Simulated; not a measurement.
## Run report: CH₆ClSSi (charge −1), geometry relaxation (part 2 of 2)

Continued. System: CH₆ClSSi, charge −1. Method: RKS PBE0-D4/def2-TZVPD. The geometry is a transition state displaced along its imaginary mode. The reaction was set up to form C2–S4 and to break Cl1–C2 (atoms counted from 1 in the order of the input); sticks are drawn by distance alone.

Geometry of the input (Å):
```
Cl -1.1453  -1.8681  -1.9338
C  -0.7605  -0.1562  0.0687
Si 0.9594  0.2462  -0.5313
S  -0.6603  1.1555  1.6899
H  -1.6501  0.2231  -0.4911
H  -0.9898  -1.1378  0.5389
H  0.9879  1.7222  -0.7834
H  1.8904  -0.0773  0.5971
H  1.5253  -0.3964  -1.7338
H  -0.1570  0.2885  2.5788
```

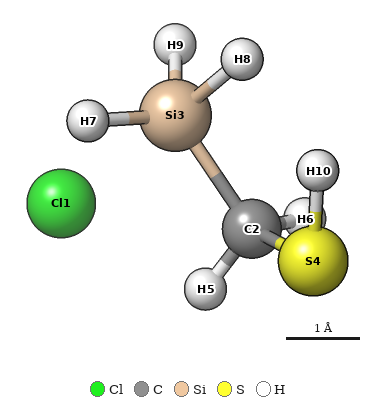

Fig. 1: The geometry at step 21 of the log (ball-and-stick view, seen at a tilt; atoms are numbered from 1 in the order of the input).

Trajectory as extended XYZ, continued:
```
10
Properties=species:S:1:pos:R:3:forces:R:3 step=6 energy=-32361.56034
Cl   -1.2043   -2.1309   -2.1791   -0.0035   0.0211   0.0057
C    -0.7521    0.0092    0.2574   -0.1295  -0.2429  -0.0474
Si    0.9557    0.2836   -0.4685    0.0179  -0.0536   0.1485
S    -0.9978    0.8533    1.8509    0.1840  -0.0392  -0.0155
H    -1.4887    0.4158   -0.4377   -0.0510   0.0576   0.0458
H    -0.9980   -1.0564    0.3162    0.1101   0.1378  -0.0169
H     1.0976    1.7169   -0.8590   -0.0063   0.0542   0.0107
H     1.9202    0.0685    0.6611    0.0612  -0.0012  -0.0501
H     1.3512   -0.5668   -1.6128   -0.0305  -0.0059   0.0332
H     0.1163    0.4067    2.4715   -0.1524   0.0721  -0.1141
10
Properties=species:S:1:pos:R:3:forces:R:3 step=8 energy=-32361.56841
Cl   -1.2877   -2.0786   -2.1961    0.0099   0.0148  -0.0096
C    -0.7440   -0.0207    0.2526   -0.0084  -0.0987  -0.0180
Si    0.9686    0.2813   -0.4532   -0.0547   0.0130   0.0754
S    -1.0097    0.8613    1.8220    0.0730  -0.0191  -0.0260
H    -1.4878    0.3553   -0.4522   -0.0061   0.0099   0.0197
H    -0.9570   -1.0880    0.3373    0.0271   0.0584  -0.0018
H     1.0903    1.7217   -0.8319    0.0039   0.0047  -0.0001
H     1.9428    0.0738    0.6689    0.0253  -0.0112  -0.0220
H     1.3764   -0.5611   -1.5995   -0.0217  -0.0062   0.0179
H     0.1082    0.4548    2.4519   -0.0484   0.0344  -0.0354
10
Properties=species:S:1:pos:R:3:forces:R:3 step=9 energy=-32361.57340
Cl   -1.2876   -2.0017   -2.2573   -0.0007   0.0129  -0.0114
C    -0.7455   -0.0505    0.2640    0.0461   0.0207   0.0003
Si    0.9625    0.2701   -0.4405   -0.0302  -0.0325  -0.0622
S    -1.0125    0.8790    1.8038   -0.0325  -0.0024   0.0175
H    -1.4986    0.2952   -0.4465    0.0247  -0.0104  -0.0078
H    -0.9351   -1.1168    0.3815   -0.0023   0.0032   0.0208
H     1.0781    1.7121   -0.8184   -0.0094  -0.0179   0.0157
H     1.9525    0.0570    0.6664   -0.0060   0.0100   0.0218
H     1.3654   -0.5737   -1.5875   -0.0041   0.0094   0.0099
H     0.1207    0.5292    2.4346    0.0143   0.0070  -0.0046
10
Properties=species:S:1:pos:R:3:forces:R:3 step=11 energy=-32361.58799
Cl   -1.3289   -1.7253   -2.4532   -0.0049   0.0294  -0.0072
C    -0.7329   -0.1392    0.3088   -0.0638   0.0354   0.0587
Si    0.9530    0.2175   -0.4204   -0.0079   0.0300  -0.0842
S    -1.0441    0.8953    1.7760    0.1348  -0.0862   0.0473
H    -1.5004    0.1087   -0.4306    0.0945  -0.0467   0.0223
H    -0.8611   -1.2017    0.5216   -0.0124   0.0691   0.0277
H     1.0198    1.6587   -0.8101   -0.0003  -0.0425  -0.0136
H     1.9551    0.0541    0.6875   -0.0125   0.0157   0.0222
H     1.3773   -0.6365   -1.5502    0.0167  -0.0099   0.0118
H     0.1622    0.7683    2.3708   -0.1442   0.0057  -0.0851
10
Properties=species:S:1:pos:R:3:forces:R:3 step=13 energy=-32361.61879
Cl   -1.3704   -1.3756   -2.6193    0.0083   0.0514   0.0002
C    -0.7149   -0.2179    0.3603   -0.0896  -0.0180   0.1362
Si    0.9450    0.1688   -0.4149   -0.0001   0.0730  -0.0752
S    -1.0715    0.8943    1.7624    0.2542  -0.1134  -0.0182
H    -1.4875   -0.0706   -0.4037    0.0932  -0.0074   0.0530
H    -0.7848   -1.2662    0.6650    0.0091   0.1170  -0.0069
H     0.9481    1.5777   -0.9151   -0.0021  -0.1053  -0.0018
H     1.9520    0.1392    0.7088   -0.0383   0.0223  -0.0338
H     1.4214   -0.7596   -1.4656    0.0043  -0.0037   0.0597
H     0.1626    0.9098    2.3221   -0.2389  -0.0159  -0.1132
10
Properties=species:S:1:pos:R:3:forces:R:3 step=14 energy=-32361.64092
Cl   -1.3601   -1.1902   -2.6795    0.0220   0.0582   0.0100
C    -0.7091   -0.2525    0.3856   -0.0844  -0.0204   0.1642
Si    0.9354    0.1449   -0.4183    0.0063   0.0884  -0.1265
S    -1.0784    0.8936    1.7568    0.2550  -0.1199  -0.0328
H    -1.4853   -0.1427   -0.3823    0.0949   0.0166   0.0588
H    -0.7544   -1.2914    0.7265    0.0119   0.1145  -0.0071
H     0.9050    1.5248   -0.9935    0.0000  -0.1413   0.0175
H     1.9458    0.2007    0.7054   -0.0575   0.0162  -0.0465
H     1.4426   -0.8346   -1.4092   -0.0037   0.0133   0.0796
H     0.1585    0.9474    2.3085   -0.2445  -0.0255  -0.1172
10
Properties=species:S:1:pos:R:3:forces:R:3 step=16 energy=-32361.70335
Cl   -1.2020   -0.8355   -2.7322    0.0615   0.0575   0.0449
C    -0.7138   -0.2993    0.4421   -0.0512   0.0141   0.0349
Si    0.8817    0.0959   -0.4651    0.1092   0.0333  -0.1878
S    -1.0727    0.8786    1.7768   -0.0242  -0.0628  -0.0680
H    -1.5043   -0.2177   -0.3106   -0.0060   0.0107   0.0576
H    -0.7248   -1.3228    0.8214    0.0071   0.0021   0.0082
H     0.8061    1.3966   -1.1881   -0.0117  -0.1264   0.0349
H     1.8907    0.3352    0.6460   -0.0578  -0.0020  -0.0393
H     1.4780   -0.9887   -1.2923   -0.0629   0.0759   0.1185
H     0.1611    0.9577    2.3022    0.0360  -0.0024  -0.0038
10
Properties=species:S:1:pos:R:3:forces:R:3 step=17 energy=-32361.72942
Cl   -1.0762   -0.6945   -2.6811    0.0375   0.0148  -0.0477
C    -0.7236   -0.3153    0.4524   -0.0654   0.0356   0.0081
Si    0.8513    0.0823   -0.5001   -0.0537  -0.1026  -0.1826
S    -1.0645    0.8612    1.7860   -0.0483  -0.0038   0.0254
H    -1.5342   -0.2358   -0.2771    0.0173  -0.0026   0.0770
H    -0.7177   -1.3360    0.8383    0.0131  -0.0244   0.0009
H     0.7624    1.3500   -1.2659    0.0494  -0.0313   0.0450
H     1.8460    0.3722    0.6159   -0.0144   0.0273  -0.0209
H     1.4751   -1.0442   -1.2441    0.0068   0.0755   0.0859
H     0.1815    0.9602    2.2757    0.0578   0.0116   0.0091
10
Properties=species:S:1:pos:R:3:forces:R:3 step=19 energy=-32361.75777
Cl   -0.8624   -0.5935   -2.6714   -0.0220  -0.0238   0.0019
C    -0.7698   -0.3299    0.4716   -0.0764   0.0552  -0.1194
Si    0.7675    0.0628   -0.5680    0.0400  -0.1845  -0.1007
S    -1.0233    0.8133    1.8517    0.0921   0.0251   0.0963
H    -1.6365   -0.2402   -0.1866    0.0536  -0.0106   0.0762
H    -0.7267   -1.3574    0.8399    0.0055  -0.0147  -0.0184
H     0.7577    1.3414   -1.3124    0.0131   0.0458   0.0091
H     1.7327    0.4066    0.5761    0.0092   0.0002   0.0403
H     1.4870   -1.0912   -1.1816   -0.0206   0.1176   0.0726
H     0.2738    0.9879    2.1806   -0.0944  -0.0103  -0.0579
10
Properties=species:S:1:pos:R:3:forces:R:3 step=21 energy=-32361.76778
Cl   -0.7888   -0.6421   -2.6237   -0.0358  -0.0217  -0.0121
C    -0.8073   -0.3222    0.4618   -0.0461   0.0206   0.0378
Si    0.7365    0.0573   -0.5826    0.0481   0.0192  -0.0533
S    -0.9806    0.7447    1.9219    0.2419  -0.0092   0.0021
H    -1.6943   -0.1781   -0.1548    0.0723  -0.0062   0.0050
H    -0.7764   -1.3710    0.7716   -0.0237   0.0285  -0.0192
H     0.7610    1.3524   -1.3073   -0.0042   0.0068   0.0123
H     1.6835    0.4178    0.5883   -0.0593  -0.0005   0.0162
H     1.5265   -1.0654   -1.1507    0.0126  -0.0119   0.0204
H     0.3401    1.0065    2.0755   -0.2058  -0.0256  -0.0092
10
Properties=species:S:1:pos:R:3:forces:R:3 step=22 energy=-32361.76703 accepted=F
Cl   -0.7593   -0.7757   -2.5799    0.0109  -0.0080   0.0364
C    -0.8254   -0.2939    0.4555   -0.0948  -0.1899  -0.1625
Si    0.7356    0.0819   -0.5834   -0.1600  -0.1658  -0.0009
S    -0.8893    0.6284    2.0178   -0.3708  -0.1567  -0.0018
H    -1.7007   -0.0462   -0.1459    0.0722   0.2224   0.0412
H    -0.9144   -1.3762    0.6270    0.2236   0.2025   0.1024
H     0.7457    1.3327   -1.3796   -0.0215   0.0313  -0.0302
H     1.6174    0.5432    0.5906    0.1054   0.0162   0.0258
H     1.5810   -1.0409   -1.0685    0.0063   0.0124   0.0018
H     0.4094    0.9467    2.0663    0.2286   0.0356  -0.0122
10
Properties=species:S:1:pos:R:3:forces:R:3 step=24 energy=-32361.78140
Cl   -0.7664   -0.8046   -2.5630    0.0100   0.0042   0.0220
C    -0.8247   -0.2817    0.4469   -0.1000  -0.1001  -0.0094
Si    0.7364    0.0804   -0.5871   -0.0229  -0.0390   0.0278
S    -0.9099    0.6066    2.0346   -0.0781  -0.1108  -0.1175
H    -1.6917   -0.0059   -0.1557    0.0758   0.0434   0.0746
H    -0.8937   -1.3638    0.6163    0.0525   0.1700   0.0044
H     0.7395    1.3325   -1.3872   -0.0058  -0.0168  -0.0083
H     1.6394    0.5389    0.5820    0.0062   0.0143  -0.0179
H     1.5801   -1.0434   -1.0747   -0.0088   0.0168   0.0104
H     0.3910    0.9411    2.0880    0.0712   0.0180   0.0140
10
Properties=species:S:1:pos:R:3:forces:R:3 step=26 energy=-32361.78922
Cl   -0.7453   -0.9022   -2.5135    0.0134   0.0019   0.0103
C    -0.8366   -0.2535    0.4331   -0.0867  -0.0808   0.0700
Si    0.7344    0.0963   -0.5902   -0.0148  -0.0122  -0.0021
S    -0.8742    0.5042    2.0940   -0.0336  -0.1112  -0.1787
H    -1.6870    0.1140   -0.1441    0.0659   0.0164   0.0818
H    -0.9620   -1.3398    0.5173    0.0493   0.1783   0.0042
H     0.7235    1.3024   -1.4614    0.0060  -0.0305   0.0118
H     1.6170    0.6401    0.5590   -0.0105   0.0040  -0.0218
H     1.6094   -1.0318   -1.0096   -0.0161   0.0171   0.0102
H     0.4208    0.8703    2.1154    0.0272   0.0169   0.0143
10
Properties=species:S:1:pos:R:3:forces:R:3 step=27 energy=-32361.79365
Cl   -0.7179   -0.9760   -2.4902    0.0071   0.0249   0.0217
C    -0.8439   -0.2320    0.4235   -0.0872   0.0666   0.1071
Si    0.7267    0.1059   -0.5994    0.0350   0.0354   0.0125
S    -0.8412    0.4108    2.1310    0.0483  -0.0456  -0.1330
H    -1.6856    0.2090   -0.1144    0.0587  -0.0571   0.0472
H    -1.0007   -1.3115    0.4457   -0.0236   0.0278  -0.0181
H     0.7260    1.2776   -1.5165   -0.0162  -0.0388  -0.0159
H     1.5764    0.7227    0.5397    0.0298  -0.0340  -0.0413
H     1.6168   -1.0314   -0.9577    0.0057   0.0353   0.0311
H     0.4434    0.8249    2.1383   -0.0576  -0.0145  -0.0113
10
Properties=species:S:1:pos:R:3:forces:R:3 step=29 energy=-32361.79650
Cl   -0.7163   -0.9799   -2.4789    0.0047   0.0033   0.0061
C    -0.8467   -0.2282    0.4249    0.0059   0.0228   0.0272
Si    0.7269    0.1086   -0.5980    0.0113   0.0062  -0.0029
S    -0.8303    0.3729    2.1397   -0.0062  -0.0138  -0.0114
H    -1.6825    0.2296   -0.1033    0.0030  -0.0003   0.0025
H    -1.0184   -1.3047    0.4207   -0.0029  -0.0040  -0.0037
H     0.7230    1.2621   -1.5367   -0.0034  -0.0100  -0.0010
H     1.5813    0.7396    0.5281   -0.0053  -0.0050  -0.0085
H     1.6250   -1.0283   -0.9334   -0.0035   0.0050   0.0047
H     0.4379    0.8283    2.1370   -0.0036  -0.0042  -0.0130
10
Properties=species:S:1:pos:R:3:forces:R:3 step=31 energy=-32361.79710
Cl   -0.7043   -1.0025   -2.4664   -0.0011  -0.0036  -0.0025
C    -0.8501   -0.2193    0.4241   -0.0123  -0.0124  -0.0074
Si    0.7245    0.1127   -0.5994    0.0045   0.0018  -0.0023
S    -0.8123    0.3251    2.1559    0.0095  -0.0003  -0.0095
H    -1.6796    0.2684   -0.0882    0.0057  -0.0032   0.0090
H    -1.0416   -1.2922    0.3872   -0.0007   0.0152   0.0044
H     0.7212    1.2456   -1.5624    0.0023   0.0017   0.0030
H     1.5680    0.7728    0.5177   -0.0026   0.0018   0.0010
H     1.6314   -1.0258   -0.9036   -0.0006  -0.0003   0.0001
H     0.4430    0.8151    2.1353   -0.0046  -0.0007   0.0041
10
Properties=species:S:1:pos:R:3:forces:R:3 step=32 energy=-32361.79714
Cl   -0.7024   -1.0084   -2.4650    0.0016  -0.0001  -0.0012
C    -0.8513   -0.2181    0.4232   -0.0046  -0.0051  -0.0037
Si    0.7238    0.1134   -0.6001    0.0064   0.0009   0.0008
S    -0.8085    0.3180    2.1574    0.0072   0.0014  -0.0025
H    -1.6800    0.2749   -0.0852    0.0042  -0.0022   0.0049
H    -1.0465   -1.2899    0.3821   -0.0003   0.0087   0.0033
H     0.7216    1.2444   -1.5655   -0.0006  -0.0023   0.0003
H     1.5648    0.7782    0.5164   -0.0026   0.0010  -0.0004
H     1.6332   -1.0247   -0.8987   -0.0034   0.0006  -0.0022
H     0.4454    0.8119    2.1355   -0.0080  -0.0029   0.0007
10
Properties=species:S:1:pos:R:3:forces:R:3 step=34 energy=-32361.79715
Cl   -0.7006   -1.0105   -2.4651   -0.0003  -0.0006  -0.0007
C    -0.8514   -0.2175    0.4231    0.0003  -0.0013  -0.0025
Si    0.7239    0.1137   -0.6002    0.0008   0.0013   0.0008
S    -0.8070    0.3145    2.1583    0.0023   0.0011   0.0021
H    -1.6796    0.2780   -0.0835    0.0000   0.0007  -0.0002
H    -1.0488   -1.2885    0.3803    0.0001   0.0002   0.0009
H     0.7212    1.2429   -1.5676    0.0002  -0.0006   0.0005
H     1.5632    0.7812    0.5158    0.0000  -0.0008  -0.0013
H     1.6333   -1.0247   -0.8973   -0.0007   0.0010   0.0003
H     0.4457    0.8108    2.1361   -0.0027  -0.0010   0.0001
```

Summary:

| quantity | value |
| --- | --- |
| outcome | converged |
| total energy | −32361.7972 eV |
| mean-field energy | −32361.5558 eV |
| dispersion energy | −0.2414 eV |
| SCF solution under orbital rotations | stable |
| largest force (length of the vector) at the end | 0.003 eV/Å |
| wall time | 82 s (CPU time 9.6 min) |
| peak memory | 0.73 GiB |

Hardware used: 8 threads of Arm Neoverse V2. The host was shared with other jobs. The program was a development build.
